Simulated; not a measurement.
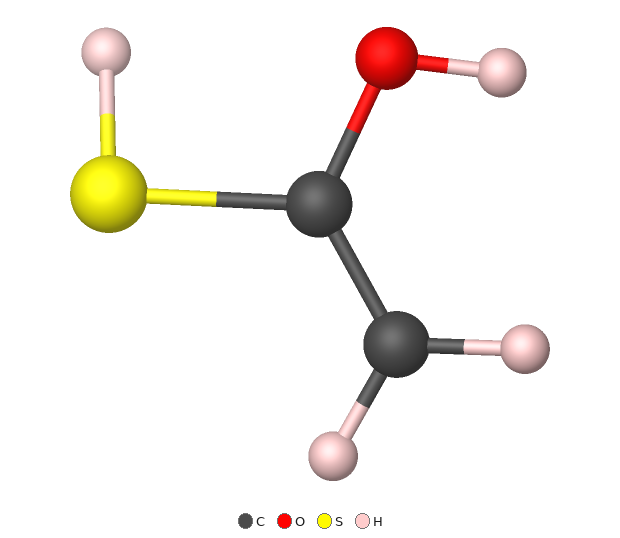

Rendered structure (ball-and-stick style).

The geometry was computed by an optimisation with PBE-D4/def2-SVP. No frequency run is at hand to confirm it as a minimum.

Identify the structure.

Formula C₂H₄OS. The point group is C1. Coordination: 2 C trigonal planar; 1 O bent; 1 S bent.

Run time: the run behind this (8 atoms in its input) took 14 s of wall time on 2 threads of Arm Neoverse V2. The host was shared, and the program was a development build.
